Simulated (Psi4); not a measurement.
**Single-point calculation, with input and output: C2H2S**

C2H2S, SMILES C#CS, computed with HF/def2-TZVPD, RHF (Psi4 1.11).

The geometry comes from this level: PBE0-D4/def2-TZVP.

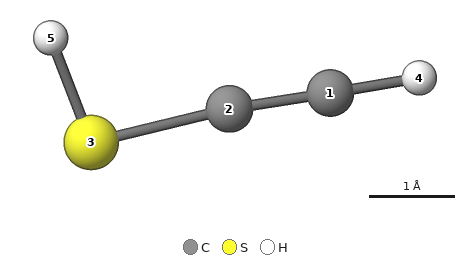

*The structure (ball-and-stick view, seen at an oblique angle; atoms are numbered from 1 in the order of the input).*

Bond lengths as drawn: C–C 1.20 Å, C–H 1.06 Å, C–S 1.68 Å and H–S 1.35 Å.

**Results in brief**

```tsv
quantity	value
outcome	converged
total energy	−472.163317 hartree
basis functions	138
HOMO	−9.44 eV
LUMO	1.38 eV
dipole moment	0.82 D
hardware	1 thread of Intel Xeon (Sapphire Rapids), 128 GiB of memory available, shared host
wall time	3.3 s
peak memory	0.22 GiB
```

**Remarks**

These settings are looser than, or depart from, a standard set-up, so the numbers are not reference values for this system. Also noted for this run: Coulomb fitting set used for exchange.

**Input (calc.py)**
```python
import psi4

psi4.set_memory('1600 MB')
psi4.set_num_threads(1)
psi4.core.set_output_file('psi4.out', False)

m = psi4.geometry("""
C     -2.26162423    -0.64628633     0.00359048
C      0.00132281    -0.42273173     0.04932185
S      3.17266119    -0.37340988     0.15760316
H     -4.26473392    -0.81900730    -0.04119603
H      3.44667148     2.12235141    -0.24755412
units au
symmetry c1
""")

psi4.set_options({
    'puream': True,
    'scf_type': 'df',
    'df_basis_scf': 'def2-universal-jfit',
})

E, wfn = psi4.energy("hf/def2-TZVPD", molecule=m, return_wfn=True)
print('E =', round(E, 9))
```

Command:
```bash
python calc.py
```

**Output**
```
=> Loading Basis Set <=

    Name: DEF2-TZVPD
    Role: ORBITAL
    Keyword: BASIS

         ---------------------------------------------------------
                                   SCF
                              RHF Reference
                        1 Threads,   1525 MiB Core
         ---------------------------------------------------------

  ==> Geometry <==

    Molecular point group: c1
    Full point group: C1

    Geometry (in Bohr), charge = 0, multiplicity = 1:

       Center              X                  Y                   Z               Mass
    ------------   -----------------  -----------------  -----------------  -----------------
         C           -3.528935084159    -0.241832410104    -0.089236719700    12.000000000000
         C           -1.265988044159    -0.018277810104    -0.043505349700    12.000000000000
         S            1.905350335841     0.031044039896     0.064775960300    31.972071174400
         H           -5.532044774159    -0.414553380104    -0.134023229700     1.007825032230
         H            2.179360625841     2.526805329896    -0.340381319700     1.007825032230

  Running in c1 symmetry.

  Rotational constants: A =      9.69653  B =      0.18702  C =      0.18348 [cm^-1]
  Rotational constants: A = 290694.61948  B =   5606.58606  C =   5500.49872 [MHz]
  Nuclear repulsion =   78.999381590977592

  Charge       = 0
  Multiplicity = 1
  Electrons    = 30
  Nalpha       = 15
  Nbeta        = 15

  ==> Algorithm <==

  SCF Algorithm Type is DF.
  DIIS enabled.
  MOM disabled.
  Fractional occupation disabled.
  Guess Type is SAD.
  Energy threshold   = 1.00e-06
  Density threshold  = 1.00e-06
  Integral threshold = 1.00e-12

  ==> Primary Basis <==

  Basis Set: DEF2-TZVPD
    Blend: DEF2-TZVPD
    Number of shells: 52
    Number of basis functions: 138
    Number of Cartesian functions: 156
    Spherical Harmonics?: true
    Max angular momentum: 3

   => Loading Basis Set <=

    Name: DEF2-UNIVERSAL-JFIT
    Role: JKFIT
    Keyword: DF_BASIS_SCF

  ==> Integral Setup <==

  DFHelper Memory: AOs need 0.028 GiB; user supplied 1.118 GiB.
  SCF_SUBTYPE=INCORE selected. In-core MEM_DF algorithm will be used.
  Using in-core AOs.

  ==> MemDFJK: Density-Fitted J/K Matrices <==

    J tasked:                   Yes
    K tasked:                   Yes
    wK tasked:                   No
    Memory [MiB]:              1144
    Algorithm:                 Core
    Schwarz Cutoff:           1E-12
    Mask sparsity (%):       0.8192
    Fitting Condition:        1E-10

   => Auxiliary Basis Set <=

  Basis Set: DEF2-UNIVERSAL-JFIT
    Blend: DEF2-UNIVERSAL-JFIT
    Number of shells: 57
    Number of basis functions: 171
    Number of Cartesian functions: 209
    Spherical Harmonics?: true
    Max angular momentum: 4

  Minimum eigenvalue in the overlap matrix is 1.0686289057E-06.
  Reciprocal condition number of the overlap matrix is 1.2623003593E-07.
    Using symmetric orthogonalization.

  ==> Pre-Iterations <==

  SCF Guess: Superposition of Atomic Densities via on-the-fly atomic UHF (no occupation information).

   -------------------------
    Irrep   Nso     Nmo
   -------------------------
     A        138     138
   -------------------------
    Total     138     138
   -------------------------

  ==> Iterations <==

                           Total Energy        Delta E     RMS |[F,P]|

   @DF-RHF iter SAD:  -471.49839391784371   -4.71498e+02   0.00000e+00
   @DF-RHF iter   1:  -472.06261901273893   -5.64225e-01   2.82996e-03 DIIS/ADIIS
   @DF-RHF iter   2:  -472.13597246391919   -7.33535e-02   1.54773e-03 DIIS/ADIIS
   @DF-RHF iter   3:  -472.16099443505198   -2.50220e-02   3.09118e-04 DIIS/ADIIS
   @DF-RHF iter   4:  -472.16280825318893   -1.81382e-03   1.74056e-04 DIIS/ADIIS
   @DF-RHF iter   5:  -472.16325723432857   -4.48981e-04   4.34878e-05 DIIS
   @DF-RHF iter   6:  -472.16330968404924   -5.24497e-05   1.45982e-05 DIIS
   @DF-RHF iter   7:  -472.16331528232007   -5.59827e-06   4.52446e-06 DIIS
   @DF-RHF iter   8:  -472.16331626068074   -9.78361e-07   2.02146e-06 DIIS
   @DF-RHF iter   9:  -472.16331654452739   -2.83847e-07   8.88302e-07 DIIS
  Energy and wave function converged.

  ==> Post-Iterations <==

    Orbital Energies [Eh]
    ---------------------

    Doubly Occupied:

       1A    -92.070935     2A    -11.261712     3A    -11.241836
       4A     -8.711200     5A     -6.336748     6A     -6.305966
       7A     -6.280666     8A     -1.084546     9A     -0.978723
      10A     -0.734659    11A     -0.647803    12A     -0.541772
      13A     -0.481048    14A     -0.404101    15A     -0.346874

    Virtual:

      16A      0.050638    17A      0.070157    18A      0.075130
      19A      0.081008    20A      0.100398    21A      0.129131
      22A      0.161789    23A      0.163069    24A      0.176575
      25A      0.196361    26A      0.209848    27A      0.211242
      28A      0.218795    29A      0.246546    30A      0.277575
      31A      0.290091    32A      0.302951    33A      0.308003
      34A      0.309163    35A      0.331249    36A      0.341383
      37A      0.342296    38A      0.359183    39A      0.368111
      40A      0.390487    41A      0.396488    42A      0.408508
      43A      0.434166    44A      0.440390    45A      0.457577
      46A      0.459781    47A      0.508288    48A      0.522364
      49A      0.532985    50A      0.547193    51A      0.616925
      52A      0.634316    53A      0.647469    54A      0.666281
      55A      0.683669    56A      0.740570    57A      0.773806
      58A      0.793121    59A      0.797992    60A      0.849641
      61A      0.853554    62A      0.861966    63A      0.872766
      64A      0.961481    65A      0.976143    66A      1.000261
      67A      1.033033    68A      1.164815    69A      1.166207
      70A      1.237822    71A      1.243916    72A      1.275539
      73A      1.364230    74A      1.561602    75A      1.564957
      76A      1.581905    77A      1.704376    78A      1.766988
      79A      1.818742    80A      1.828584    81A      1.877575
      82A      1.903876    83A      1.915161    84A      1.967679
      85A      1.968616    86A      1.978242    87A      2.032409
      88A      2.103970    89A      2.111319    90A      2.136279
      91A      2.144000    92A      2.201143    93A      2.275769
      94A      2.307756    95A      2.348595    96A      2.443086
      97A      2.454907    98A      2.465327    99A      2.518321
     100A      2.690933   101A      2.810366   102A      2.817485
     103A      2.835302   104A      2.855207   105A      2.926265
     106A      2.941741   107A      3.004385   108A      3.062120
     109A      3.147016   110A      3.233931   111A      3.238455
     112A      3.259878   113A      3.278425   114A      3.318961
     115A      3.362298   116A      3.438305   117A      3.438975
     118A      3.454907   119A      3.481036   120A      3.515973
     121A      3.521932   122A      3.546915   123A      3.996441
     124A      4.022317   125A      4.098037   126A      4.237548
     127A      4.264003   128A      4.735251   129A      5.175902
     130A      5.199777   131A      5.433860   132A      5.808393
     133A      9.839499   134A      9.939870   135A     10.343161
     136A     21.161630   137A     23.686253   138A     24.457922

    Final Occupation by Irrep:
              A
    DOCC [    15 ]
    NA   [    15 ]
    NB   [    15 ]

  @DF-RHF Final Energy:  -472.16331654452739

   => Energetics <=

    Nuclear Repulsion Energy =             78.9993815909775918
    One-Electron Energy =                -807.4681197934917236
    Two-Electron Energy =                 256.3054216579867557
    Total Energy =                       -472.1633165445273903

Computation Completed

Properties will be evaluated at   0.000000,   0.000000,   0.000000 [a0]

Properties computed using the SCF density matrix

 Multipole Moments:

 ------------------------------------------------------------------------------------
     Multipole            Electronic (a.u.)      Nuclear  (a.u.)        Total (a.u.)
 ------------------------------------------------------------------------------------

 L = 1.  Multiply by 2.5417464519 to convert [e a0] to [Debye]
 Dipole X            :          1.5216008           -1.6366175           -0.1150167
 Dipole Y            :         -0.7501230            1.0482953            0.2981723
 Dipole Z            :          0.1806273           -0.2344416           -0.0538143
 Magnitude           :                                                    0.3240857

 ------------------------------------------------------------------------------------

	total time  =          1 seconds =       0.02 minutes
```

**Standard output**
```
E = -472.163316545
```

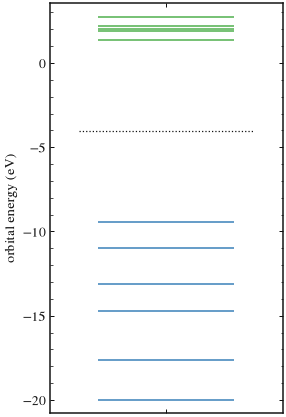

*Orbital energies near the frontier; the dotted line parts filled from empty levels, and levels within 0.02 eV of each other stand side by side.*

Highest filled −9.44 eV, lowest empty 1.38 eV, 10.82 eV apart.
